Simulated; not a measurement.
# 2H-WSSe 6 layers, 2H (AA'): how its atoms lie

2H-WSSe 6 layers, 2H (AA'); a = 3.216 Å in the plane. This is the relaxed structure, by PBE with D3(BJ) dispersion.

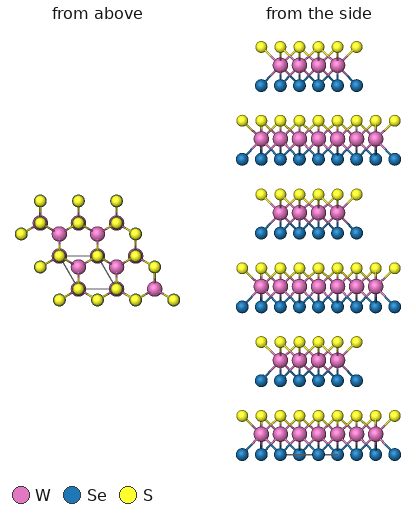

Six layers lie on one another. The gap between them, from the highest nuclei of one to the lowest of the next, measures 2.96 or 2.97 Å, and no bonds cross it. The closest atoms on its two sides are 3.50 Å apart. Each W has three Se and three S neighbours, 2.41–2.53 Å away, at the corners of a trigonal prism. Seen from above, the lower neighbours of W hide right under the upper ones, as in any trigonal prism that stands upright.

The run (cell relaxation, PBE-D3(BJ), WSeS, 18 atoms, k-mesh 12×12×1, cutoff 420 eV) took 44 min on 4 threads of Arm Neoverse V1, shared host.
